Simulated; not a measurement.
Geometry relaxation of Mg7FeO8 (part 1 of 2)

Mg7FeO8 (16 atoms in the cell), computed with DFT PBE+U, scalar-relativistic, plane waves, PAW, Ueff = 5.3 eV on Fe d, spin-polarised.

The structure was built on a prototype by a generator; it need not be a known phase. Figures and captions count atoms from 1; the log counts them from 0 in places.

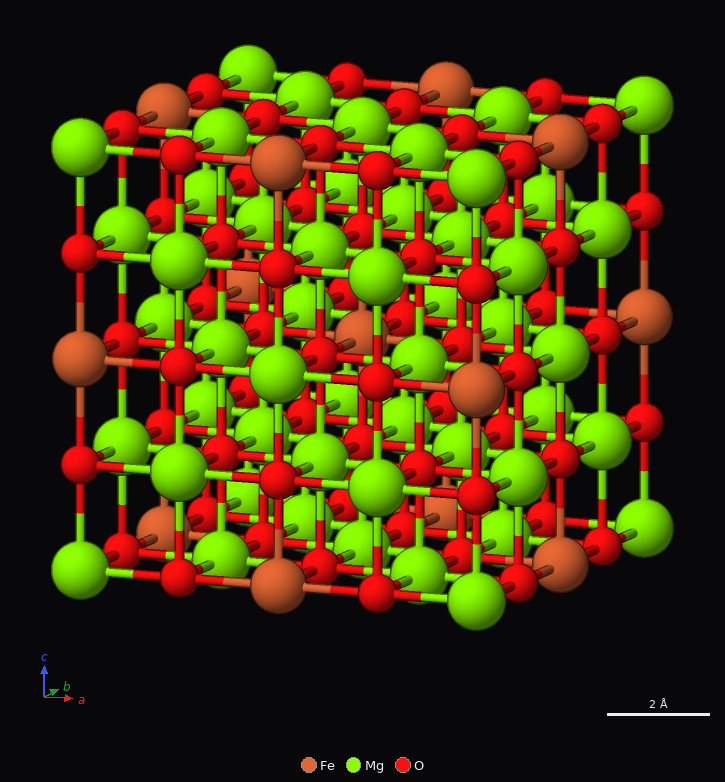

Fig. 1: The input geometry (ball-and-stick view of the cell 4 times as large as that of the calculation, set on its symmetry axes, seen slightly off an axis). Near neighbours in the crystal (not all of them lie inside the picture): Fe has 6 O at 2.11 Å; Mg has 6 O at 2.11 Å; O has 6 Mg at 2.11 Å; O has 1 Fe at 2.11 Å and 5 Mg at 2.11 Å.

**Input file**
```yaml
crystal:
  lattice:
    - [-4.228725, -4.228725, 0.0]
    - [-4.228725, 0.0, -4.228725]
    - [0.0, -4.228725, -4.228725]
  atoms:
    - { symbol: Fe, position: [0.5, 0.5, 0.5], spin: 3.77 }
    - { symbol: Mg, position: [0.0, 0.5, 0.5] }
    - { symbol: Mg, position: [0.5, 0.0, 0.5] }
    - { symbol: Mg, position: [0.0, 0.0, 0.5] }
    - { symbol: Mg, position: [0.5, 0.5, 0.0] }
    - { symbol: Mg, position: [0.0, 0.5, 0.0] }
    - { symbol: Mg, position: [0.5, 0.0, 0.0] }
    - { symbol: Mg, position: [0.0, 0.0, 0.0] }
    - { symbol: O, position: [0.25, 0.25, 0.25] }
    - { symbol: O, position: [0.75, 0.25, 0.25] }
    - { symbol: O, position: [0.25, 0.75, 0.25] }
    - { symbol: O, position: [0.75, 0.75, 0.25] }
    - { symbol: O, position: [0.25, 0.25, 0.75] }
    - { symbol: O, position: [0.75, 0.25, 0.75] }
    - { symbol: O, position: [0.25, 0.75, 0.75] }
    - { symbol: O, position: [0.75, 0.75, 0.75] }
basis:
  ecutwfc: 420
kpoints:
  mp_grid: { grid: [4, 4, 4] }
hamiltonian:
  xc: pbe
  hubbard: { sites: [{ species: Fe, l: d, u_eff: 5.3 }] }
scf:
  occupations: { method: gaussian, width: 0.1 }
output:
  forces: true
  stress: true
  eigenvalues: true
  populations: true
magnetization:
  spin_polarized: true
relax:
  adjacent_minimum: "off"
  f_tol: 0.05
  max_steps: 80
  cell: { stress_tol: 0.5 }
```

Run on 4 threads of Intel Xeon @ 2.90GHz (Ice Lake), 64 GiB of memory available, shared host.

Launch command:
```bash
dft run input.yaml --threads 4 --pin off --max-ram 10240MiB --backend cpu --events-out ev --progress --plain --runs-dir out
```

**Log**
```
Fe: projections on atomic orbitals take those of the free atom [Ne] 3s2 3p6 3d6 4s2, of charge +0.00 (hamiltonian.pseudopotentials.projection_atoms); the dataset's partial waves leave at most 1.1e-6 of an orbital's norm unspanned inside its sphere
Mg: projections on atomic orbitals take those of the free atom [He] 2s2 2p6 3s2, of charge +0.00 (hamiltonian.pseudopotentials.projection_atoms); the dataset's partial waves leave at most 2.0e-8 of an orbital's norm unspanned inside its sphere
O: projections on atomic orbitals take those of the free atom [He] 2s2 2p4, of charge +0.00 (hamiltonian.pseudopotentials.projection_atoms); the dataset's partial waves leave at most 1.9e-8 of an orbital's norm unspanned inside its sphere
Engine: dft, x86_64-unknown-linux-gnu
Pseudopotentials: kind: paw
Pseudopotential: Fe, paw, valence charge 16, recommended cutoff 420 eV (normal), Fe.paw
Pseudopotential: Mg, paw, valence charge 10, recommended cutoff 420 eV (normal), Mg.paw
Pseudopotential: O, paw, valence charge 6, recommended cutoff 420 eV (normal), O.paw
Functional definition: PBE
  parameter kappa = 0.804
  parameter beta = 0.06672455060314922
  exchange = pbe_x(kappa = kappa, mu = beta*pi^2/3)
  correlation = pbe_c(beta = beta)
Crystal: 16 atoms, lattice volume = 151.237 Å³
Basis set: ecut = 420 eV, 2891 PW (Γ), exchange–correlation on 80×80×80 points (8 copies of the dense FFT grid, shifted against one another)
Bands: 85, of which v1, the nominal top of the filled ones, is band 67 counted from 1 (66 counted from 0)
Symmetry: 48 space group operations
Space group: Fm-3m (ITA 225), of the structure as read, at distance tolerance 5.3e-5 Å
Magnetic group: BNS 225.116 (UNI 1618), of the structure as read, at distance tolerance 5.3e-5 Å
k-points: 8 of 64
Non-local potential: Fe, projectors of the file, l = 0: 3, l = 1: 2, l = 2: 3, l = 3: 1
Non-local potential: Mg, projectors of the file, l = 0: 3, l = 1: 2, l = 2: 1
Non-local potential: O, projectors of the file, l = 0: 2, l = 1: 2, l = 2: 1
PAW form: soft (Blöchl's): semilocal exchange-correlation on the pseudo side does not see the compensation charge
PAW one-centre angular grid: Fe, 590 points (default); XC on 64 Gauss nodes
PAW one-centre angular grid: Mg, 110 points (default); XC on 64 Gauss nodes
PAW one-centre angular grid: O, 110 points (default); XC on 64 Gauss nodes
Initial density: superposition of atomic densities (chi_scale 0.1, normalization cell, long waves kept (reshape's long-wave potential 0.00 eV rms))
Starting moments: Σ|m| = 3.77 μB on 1 of 16 sites
Initial wavefunctions: pseudopotential atomic-orbital guess
Functional: x = pbe(κ = 0.804, μ = 0.2195149727645171), c = pbe(β = 0.06672455060314922)
SCF iter   1: F=—  HF=-22504.280328 eV  |F-HF|=—  |Δ(HF+E_count)|=         —  Δρ=5.18e-2 (↑5.18e-2 ↓4.74e-2)  dr2=9.82e0  dr2_m=1.43e-1  M=4.000 μB ∫|m|=4.002 μB  β_m=0.30  ethr=3.10e-3  ⟨swp⟩=5.3  Hψ=4731  notcnv=0  defer=11
preconditioner: auto → Kerker (q_TF=auto, 2.674 Å⁻¹)  [metal: Δε(μ)=0.030 eV  Ē_g=14.795 eV  σ=0.100 eV  W_gap=0.17  n_scr=58 (ndim 8)  ℏωp=25.3 eV  f_vac=0.000  D(μ)=11.25/eV (n_scr^D=136)]
spin=Collinear: Kerker preconditioning applied to the charge; magnetization (m = ρ↑ − ρ↓) channel mixes plain (no charge-response kernel on spin).
SCF iter   2: F=—  HF=-22502.901949 eV  |F-HF|=—  |Δ(HF+E_count)|=    1.38e0  Δρ=3.09e-2 (↑3.09e-2 ↓2.59e-2)  dr2=2.80e0  dr2_m=1.32e-1  M=4.000 μB ∫|m|=4.019 μB  β_m=1.00  ethr=3.10e-3  ⟨swp⟩=2.5  Hψ=2703  notcnv=0  defer=173
SCF iter   3: F=—  HF=-22502.780644 eV  |F-HF|=—  |Δ(HF+E_count)|=   1.21e-1  Δρ=1.46e-2 (↑1.46e-2 ↓1.44e-2)  dr2=7.83e-1  dr2_m=1.22e-2  M=4.000 μB ∫|m|=4.057 μB  β_m=1.00  ethr=2.09e-3  ⟨swp⟩=2.0  Hψ=1946  notcnv=0  defer=177
SCF iter   4: F=—  HF=-22502.974191 eV  |F-HF|=—  |Δ(HF+E_count)|=   1.94e-1  Δρ=5.67e-3 (↑5.11e-3 ↓5.67e-3)  dr2=8.87e-2  dr2_m=1.00e-3  M=4.000 μB ∫|m|=4.070 μB  β_m=1.00  ethr=5.84e-4  ⟨swp⟩=2.0  Hψ=2363  notcnv=0  defer=177
SCF iter   5: F=—  HF=-22503.010398 eV  |F-HF|=—  |Δ(HF+E_count)|=   3.62e-2  Δρ=2.31e-3 (↑2.27e-3 ↓2.31e-3)  dr2=1.50e-2  dr2_m=7.90e-5  M=4.000 μB ∫|m|=4.068 μB  β_m=0.30  ethr=6.62e-5  ⟨swp⟩=2.0  Hψ=2441  notcnv=0  defer=177
Mixer restart at iter 5: flushing history
spin-set hold released at iteration 5 (site moments contracting): the magnetisation degrees of freedom join the quasi-Newton model from the next iteration; the mixer history was flushed
SCF iter   6: F=—  HF=-22503.028851 eV  |F-HF|=—  |Δ(HF+E_count)|=   1.85e-2  Δρ=1.85e-3 (↑1.72e-3 ↓1.85e-3)  dr2=1.14e-2  dr2_m=6.67e-5  M=4.000 μB ∫|m|=4.069 μB  β_m=0.65  ethr=1.12e-5  ⟨swp⟩=2.1  Hψ=2015  notcnv=0  defer=177
SCF iter   7: F=—  HF=-22503.053906 eV  |F-HF|=—  |Δ(HF+E_count)|=   2.51e-2  Δρ=8.69e-4 (↑8.69e-4 ↓7.10e-4)  dr2=1.94e-3  dr2_m=3.69e-5  M=4.000 μB ∫|m|=4.068 μB  β_m=0.60  ethr=8.52e-6  ⟨swp⟩=2.0  Hψ=1971  notcnv=0  defer=177
SCF iter   8: F=—  HF=-22503.054348 eV  |F-HF|=—  |Δ(HF+E_count)|=   4.42e-4  Δρ=2.96e-4 (↑2.89e-4 ↓2.96e-4)  dr2=4.19e-4  dr2_m=4.52e-6  M=4.000 μB ∫|m|=4.069 μB  β_m=0.80  ethr=1.45e-6  ⟨swp⟩=2.0  Hψ=2392  notcnv=0  defer=177
SCF iter   9: F=—  HF=-22503.054676 eV  |F-HF|=—  |Δ(HF+E_count)|=   3.28e-4  Δρ=9.39e-5 (↑8.70e-5 ↓9.39e-5)  dr2=4.78e-5  dr2_m=2.14e-7  M=4.000 μB ∫|m|=4.069 μB  β_m=0.84  ethr=3.12e-7  ⟨swp⟩=2.0  Hψ=2266  notcnv=0  defer=177
SCF iter  10: F=—  HF=-22503.054689 eV  |F-HF|=—  |Δ(HF+E_count)|=   1.31e-5  Δρ=3.83e-5 (↑3.83e-5 ↓3.40e-5)  dr2=4.50e-6  dr2_m=6.90e-8  M=4.000 μB ∫|m|=4.069 μB  β_m=0.92  ethr=3.57e-8  ⟨swp⟩=2.0  Hψ=2295  notcnv=0  defer=177
SCF iter  11: F=—  HF=-22503.054691 eV  |F-HF|=—  |Δ(HF+E_count)|=   1.72e-6  Δρ=1.00e-5 (↑9.48e-6 ↓1.00e-5)  dr2=7.77e-7  dr2_m=1.85e-9  M=4.000 μB ∫|m|=4.069 μB  β_m=0.96  ethr=3.35e-9  ⟨swp⟩=2.0  Hψ=2267  notcnv=0  defer=177
SCF iter  12: F=—  HF=-22503.054691 eV  |F-HF|=—  |Δ(HF+E_count)|=   1.19e-7  Δρ=5.48e-6 (↑5.46e-6 ↓5.48e-6)  dr2=1.72e-7  dr2_m=7.05e-10  M=4.000 μB ∫|m|=4.069 μB  β_m=0.86  ethr=5.80e-10  ⟨swp⟩=2.0  Hψ=1671  notcnv=0  defer=177
SCF iter  13: F=-22503.054691 eV  HF=-22503.054691 eV  |F-HF|=4.31e-8  |Δ(HF+E_count)|=   4.17e-8  Δρ=1.97e-6 (↑1.95e-6 ↓1.97e-6)  dr2=5.76e-8  dr2_m=8.59e-11  M=4.000 μB ∫|m|=4.069 μB  ethr=7.46e-11  ⟨swp⟩=10.1  Hψ=5885  notcnv=0
SCF 1 converged in 13 iterations: F = -22503.054691 eV  dr2 = 5.76e-8
  greatest PAW one-centre occupation: 1.005 electrons in one spin orbital (limit 2), on the Fe atom at site 0 (counted from 0), in its partial waves of l = 1
relax step   1: F+E_penalty+E_count = -22503.05469095 eV  Δ(F+E_penalty+E_count) = +0.000e0 eV  max|allowed force component| = 6.970e-1 eV/Å  Δτ_max = 0.0000 Å  P = +5.222 GPa  Ω = 151.237 Å³  (13 SCF iters, dr2 threshold 1.00e-7 eV, accepted)
Crystal: 16 atoms, lattice volume = 153.474 Å³
Basis set: ecut = 420 eV, 2975 PW (Γ), exchange–correlation on 80×80×80 points (8 copies of the dense FFT grid, shifted against one another)
Initial density: handed on by an earlier stage of this run
Starting moments: Σ|m| = 3.77 μB on 1 of 16 sites; this step starts from the density that it was given
Initial wavefunctions: those handed on with the density
iter 1 solved again at ethr=4.07e-6 eV; its pass at ethr=3.10e-3 eV (dr2=5.46e-3 eV) is discarded
SCF iter   1: F=—  HF=-22503.161278 eV  |F-HF|=—  |Δ(HF+E_count)|=         —  Δρ=1.08e-3 (↑1.08e-3 ↓1.07e-3)  dr2=5.51e-3  dr2_m=1.37e-4  M=4.000 μB ∫|m|=4.074 μB  β_m=0.30  ethr=4.07e-6  ⟨swp⟩=2.4  Hψ=5415  notcnv=0
preconditioner: auto → Kerker (q_TF=auto, 2.667 Å⁻¹)  [metal: Δε(μ)=0.040 eV  Ē_g=14.921 eV  σ=0.100 eV  W_gap=0.22  n_scr=58 (ndim 8)  ℏωp=25.1 eV  f_vac=0.000  D(μ)=10.78/eV (n_scr^D=112)]
spin=Collinear: Kerker preconditioning applied to the charge; magnetization (m = ρ↑ − ρ↓) channel mixes plain (no charge-response kernel on spin).
SCF iter   2: F=—  HF=-22503.160559 eV  |F-HF|=—  |Δ(HF+E_count)|=   7.19e-4  Δρ=6.92e-4 (↑6.41e-4 ↓6.92e-4)  dr2=2.48e-3  dr2_m=6.66e-5  M=4.000 μB ∫|m|=4.073 μB  β_m=0.51  ethr=4.07e-6  ⟨swp⟩=1.8  Hψ=1419  notcnv=0
SCF iter   3: F=—  HF=-22503.160277 eV  |F-HF|=—  |Δ(HF+E_count)|=   2.82e-4  Δρ=2.42e-4 (↑2.13e-4 ↓2.42e-4)  dr2=5.58e-4  dr2_m=6.32e-6  M=4.000 μB ∫|m|=4.071 μB  β_m=0.68  ethr=1.85e-6  ⟨swp⟩=2.0  Hψ=1707  notcnv=0
SCF iter   4: F=—  HF=-22503.160219 eV  |F-HF|=—  |Δ(HF+E_count)|=   5.80e-5  Δρ=1.20e-4 (↑1.07e-4 ↓1.20e-4)  dr2=8.09e-5  dr2_m=8.17e-7  M=4.000 μB ∫|m|=4.070 μB  β_m=0.68  ethr=4.16e-7  ⟨swp⟩=2.0  Hψ=1711  notcnv=0
SCF iter   5: F=—  HF=-22503.160206 eV  |F-HF|=—  |Δ(HF+E_count)|=   1.31e-5  Δρ=4.66e-5 (↑4.11e-5 ↓4.66e-5)  dr2=1.59e-5  dr2_m=6.27e-7  M=4.000 μB ∫|m|=4.070 μB  β_m=0.83  ethr=6.03e-8  ⟨swp⟩=2.1  Hψ=2376  notcnv=0
SCF iter   6: F=—  HF=-22503.160204 eV  |F-HF|=—  |Δ(HF+E_count)|=   1.72e-6  Δρ=1.25e-5 (↑1.25e-5 ↓1.23e-5)  dr2=1.71e-6  dr2_m=2.50e-8  M=4.000 μB ∫|m|=4.071 μB  β_m=0.91  ethr=1.19e-8  ⟨swp⟩=2.0  Hψ=1782  notcnv=0
SCF iter   7: F=-22503.160204 eV  HF=-22503.160204 eV  |F-HF|=3.06e-7  |Δ(HF+E_count)|=   2.47e-7  Δρ=8.05e-6 (↑7.44e-6 ↓8.05e-6)  dr2=5.04e-7  dr2_m=1.48e-9  M=4.000 μB ∫|m|=4.071 μB  ethr=1.19e-9  ⟨swp⟩=6.3  Hψ=5016  notcnv=0
SCF 2 converged in 7 iterations: F = -22503.160204 eV  dr2 = 5.04e-7
relax step   2: F+E_penalty+E_count = -22503.16020353 eV  Δ(F+E_penalty+E_count) = -1.055e-1 eV  max|allowed force component| = 2.383e-1 eV/Å  Δτ_max = 0.0217 Å  P = +2.452 GPa  Ω = 153.474 Å³  energy of the carried Pulay correction = -8.458e-3 eV  (7 SCF iters, dr2 threshold 1.60e-6 eV, accepted)
Crystal: 16 atoms, lattice volume = 155.503 Å³
Basis set: ecut = 420 eV, 3071 PW (Γ), exchange–correlation on 80×80×80 points (8 copies of the dense FFT grid, shifted against one another)
iter 1 solved again at ethr=2.25e-6 eV; its pass at ethr=3.10e-3 eV (dr2=3.01e-3 eV) is discarded
SCF iter   1: F=—  HF=-22503.178338 eV  |F-HF|=—  |Δ(HF+E_count)|=         —  Δρ=8.21e-4 (↑8.21e-4 ↓7.67e-4)  dr2=2.99e-3  dr2_m=5.38e-5  M=4.000 μB ∫|m|=4.074 μB  β_m=0.30  ethr=2.25e-6  ⟨swp⟩=2.1  Hψ=5351  notcnv=0
preconditioner: auto → Kerker (q_TF=auto, 2.661 Å⁻¹)  [metal: Δε(μ)=0.038 eV  Ē_g=14.795 eV  σ=0.100 eV  W_gap=0.21  n_scr=58 (ndim 8)  ℏωp=24.9 eV  f_vac=0.000  D(μ)=11.06/eV (n_scr^D=112)]
spin=Collinear: Kerker preconditioning applied to the charge; magnetization (m = ρ↑ − ρ↓) channel mixes plain (no charge-response kernel on spin).
SCF iter   2: F=—  HF=-22503.177837 eV  |F-HF|=—  |Δ(HF+E_count)|=   5.00e-4  Δρ=4.72e-4 (↑4.72e-4 ↓4.72e-4)  dr2=1.21e-3  dr2_m=2.58e-5  M=4.000 μB ∫|m|=4.073 μB  β_m=0.50  ethr=2.23e-6  ⟨swp⟩=1.7  Hψ=1402  notcnv=0
SCF iter   3: F=—  HF=-22503.177662 eV  |F-HF|=—  |Δ(HF+E_count)|=   1.76e-4  Δρ=1.71e-4 (↑1.56e-4 ↓1.71e-4)  dr2=2.29e-4  dr2_m=2.79e-6  M=4.000 μB ∫|m|=4.072 μB  β_m=0.70  ethr=9.01e-7  ⟨swp⟩=2.0  Hψ=1764  notcnv=0
SCF iter   4: F=—  HF=-22503.177664 eV  |F-HF|=—  |Δ(HF+E_count)|=   2.57e-6  Δρ=8.66e-5 (↑8.19e-5 ↓8.66e-5)  dr2=3.66e-5  dr2_m=2.58e-7  M=4.000 μB ∫|m|=4.071 μB  β_m=0.68  ethr=1.71e-7  ⟨swp⟩=2.0  Hψ=1681  notcnv=0
SCF iter   5: F=—  HF=-22503.177660 eV  |F-HF|=—  |Δ(HF+E_count)|=   4.43e-6  Δρ=2.82e-5 (↑2.50e-5 ↓2.82e-5)  dr2=6.38e-6  dr2_m=2.14e-7  M=4.000 μB ∫|m|=4.071 μB  β_m=0.81  ethr=2.73e-8  ⟨swp⟩=2.2  Hψ=2420  notcnv=0
SCF iter   6: F=-22503.177659 eV  HF=-22503.177660 eV  |F-HF|=5.17e-7  |Δ(HF+E_count)|=   2.58e-7  Δρ=8.47e-6 (↑8.47e-6 ↓7.96e-6)  dr2=8.42e-7  dr2_m=1.84e-8  M=4.000 μB ∫|m|=4.071 μB  ethr=1.19e-9  ⟨swp⟩=7.1  Hψ=5317  notcnv=0
SCF 3 converged in 6 iterations: F = -22503.177659 eV  dr2 = 8.42e-7
relax step   3: F+E_penalty+E_count = -22503.17765924 eV  Δ(F+E_penalty+E_count) = -1.746e-2 eV  max|allowed force component| = 4.074e-3 eV/Å  Δτ_max = 0.0114 Å  P = +0.221 GPa  Ω = 155.503 Å³  energy of the carried Pulay correction = -1.602e-2 eV  (6 SCF iters, dr2 threshold 1.60e-6 eV, accepted)
Basis set: ecut = 420 eV, 3071 PW (Γ), exchange–correlation on 90×90×90 points (8 copies of the dense FFT grid, shifted against one another)
Initial wavefunctions: pseudopotential atomic-orbital guess (no wavefunctions were taken with the density)
iter 1 solved again at ethr=5.91e-8 eV; its pass at ethr=3.10e-3 eV (dr2=7.92e-5 eV) is discarded
SCF iter   1: F=—  HF=-22503.194624 eV  |F-HF|=—  |Δ(HF+E_count)|=         —  Δρ=2.93e-4 (↑2.93e-4 ↓2.10e-4)  dr2=2.47e-5  dr2_m=5.55e-6  M=4.000 μB ∫|m|=4.070 μB  β_m=0.30  ethr=5.91e-8  ⟨swp⟩=3.9  Hψ=8720  notcnv=0
preconditioner: auto → Kerker (q_TF=auto, 2.661 Å⁻¹)  [metal: Δε(μ)=0.038 eV  Ē_g=14.798 eV  σ=0.100 eV  W_gap=0.20  n_scr=58 (ndim 8)  ℏωp=24.9 eV  f_vac=0.000  D(μ)=11.09/eV (n_scr^D=112)]
spin=Collinear: Kerker preconditioning applied to the charge; magnetization (m = ρ↑ − ρ↓) channel mixes plain (no charge-response kernel on spin).
SCF iter   2: F=—  HF=-22503.195901 eV  |F-HF|=—  |Δ(HF+E_count)|=   1.28e-3  Δρ=2.04e-4 (↑2.04e-4 ↓1.45e-4)  dr2=9.83e-6  dr2_m=2.72e-6  M=4.000 μB ∫|m|=4.070 μB  β_m=0.54  ethr=1.84e-8  ⟨swp⟩=2.4  Hψ=1736  notcnv=0
SCF iter   3: F=—  HF=-22503.196995 eV  |F-HF|=—  |Δ(HF+E_count)|=   1.09e-3  Δρ=4.70e-5 (↑4.70e-5 ↓3.54e-5)  dr2=1.01e-6  dr2_m=1.23e-7  M=4.000 μB ∫|m|=4.070 μB  β_m=0.65  ethr=7.34e-9  ⟨swp⟩=2.0  Hψ=1917  notcnv=0
SCF iter   4: F=—  HF=-22503.197051 eV  |F-HF|=—  |Δ(HF+E_count)|=   5.65e-5  Δρ=4.11e-6 (↑4.11e-6 ↓3.27e-6)  dr2=1.15e-7  dr2_m=1.24e-9  M=4.000 μB ∫|m|=4.070 μB  β_m=0.64  ethr=7.55e-10  ⟨swp⟩=2.0  Hψ=2315  notcnv=0
SCF iter   5: F=—  HF=-22503.197051 eV  |F-HF|=—  |Δ(HF+E_count)|=   2.35e-8  Δρ=2.52e-6 (↑2.52e-6 ↓2.42e-6)  dr2=7.12e-8  dr2_m=4.11e-10  M=4.000 μB ∫|m|=4.070 μB  β_m=0.82  ethr=8.58e-11  ⟨swp⟩=2.0  Hψ=2384  notcnv=0
SCF iter   6: F=—  HF=-22503.197051 eV  |F-HF|=—  |Δ(HF+E_count)|=   1.01e-8  Δρ=1.67e-6 (↑1.67e-6 ↓1.22e-6)  dr2=1.72e-8  dr2_m=2.38e-10  M=4.000 μB ∫|m|=4.070 μB  β_m=0.81  ethr=5.31e-11  ⟨swp⟩=1.9  Hψ=1572  notcnv=0
SCF iter   7: F=-22503.197051 eV  HF=-22503.197051 eV  |F-HF|=9.90e-10  |Δ(HF+E_count)|=   5.57e-8  Δρ=4.78e-7 (↑4.78e-7 ↓4.60e-7)  dr2=2.28e-9  dr2_m=1.70e-11  M=4.000 μB ∫|m|=4.070 μB  ethr=1.19e-11  ⟨swp⟩=5.1  Hψ=4091  notcnv=0
SCF 4 converged in 7 iterations: F = -22503.197051 eV  dr2 = 2.28e-9
relax step   4: F+E_penalty+E_count = -22503.19705145 eV  Δ(F+E_penalty+E_count) = -1.939e-2 eV  max|allowed force component| = 3.643e-3 eV/Å  Δτ_max = 0.0000 Å  P = +0.451 GPa  Ω = 155.503 Å³  stress off target by 4.51e-1 GPa  SCF on the basis re-selected at this cell (its energy is not comparable with the rows above)  (7 SCF iters)
```

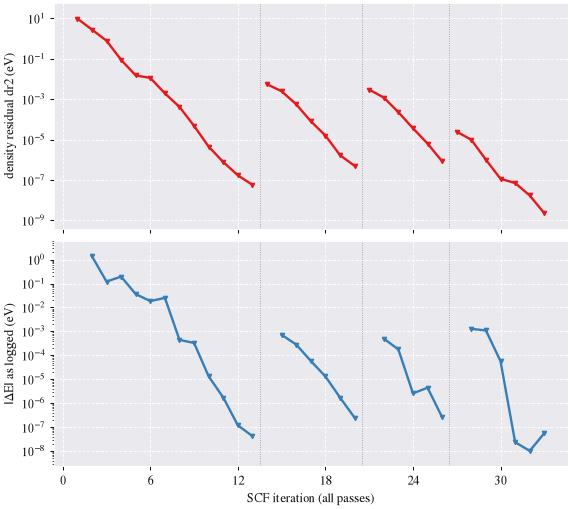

Fig. 2: Convergence of the self-consistent field: density residual dr2 and size of the energy change against the SCF iteration. The dotted lines part the SCF passes of the relaxation: geometry steps, rejected trials and re-solves on a re-selected basis. The passes take 13, 7, 6 and 7 iterations.

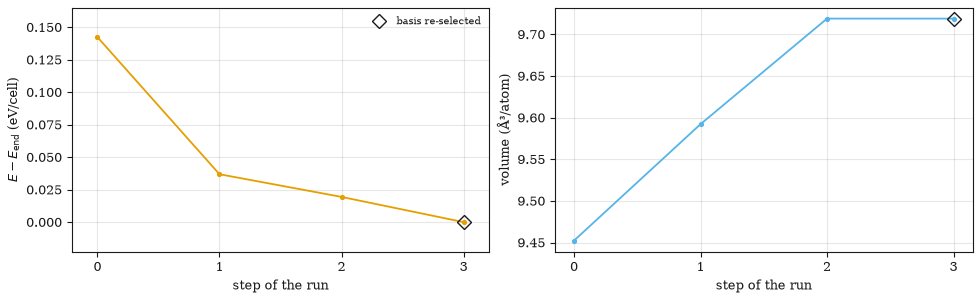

Fig. 3: Progress of the relaxation, step by step (the first geometry is step 0 here and step 1 in the log).

The PBE+U cell relaxation behind this (16 atoms in its input) took 16 s of wall time on 4 threads of Intel Xeon Platinum 8375C (Ice Lake). The machine was shared, and the program was a development build.
